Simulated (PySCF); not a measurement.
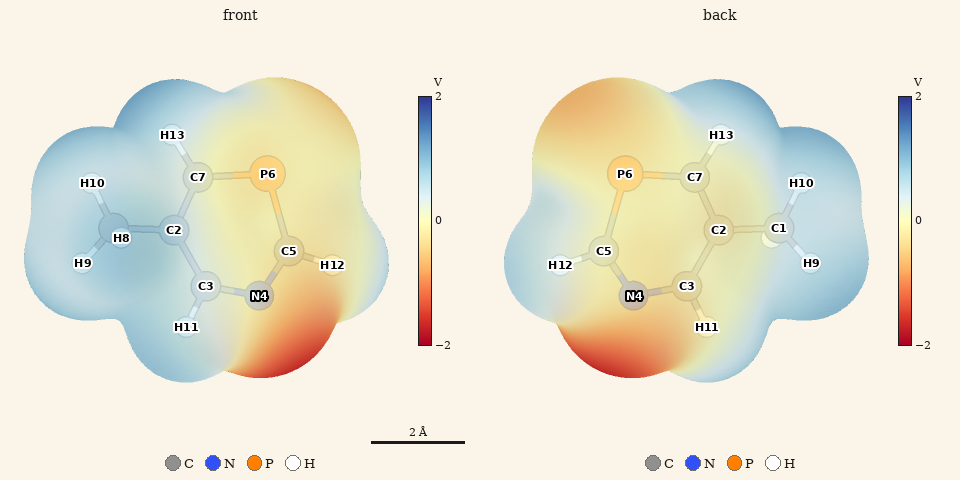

Figure. C₅H₆NP. The molecular electrostatic potential painted on the density surface at 0.002 e/bohr³, seen from the front and from behind; red is negative and blue positive.

Geometry: GFN2-xTB.

All numbers below come from PBE0/def2-SVPD, SCF density, gas phase in PySCF 2.14.0.

```csv
atom,x (Å),y (Å),z (Å)
C,-1.9115,-0.2580,0.0578
C,-0.4387,0.0140,0.0094
C,0.4434,-1.0678,-0.0353
N,1.7578,-0.9980,-0.0763
C,2.3950,0.1471,-0.0792
P,1.7193,1.7551,-0.0299
C,0.0400,1.3106,0.0168
H,-2.1657,-0.7631,0.9892
H,-2.2030,-0.9106,-0.7638
H,-2.4844,0.6640,-0.0052
H,0.0442,-2.0755,-0.0380
H,3.4769,0.0596,-0.1175
H,-0.6777,2.1232,0.0544
```

Q: Describe the electrostatic potential map.

A: The most negative region (about −1.6 V) lies over N4, the most positive (about +1.2 V) over H13. N4 is a likely acceptor of a hydrogen bond.

Run time: the TDDFT PBE0/def2-SVPD run behind this (13 atoms in its input) took 29 s (wall time) on one thread of Arm Neoverse V1, with a peak memory of 0.78 GiB. The host was shared, so the time is rough.
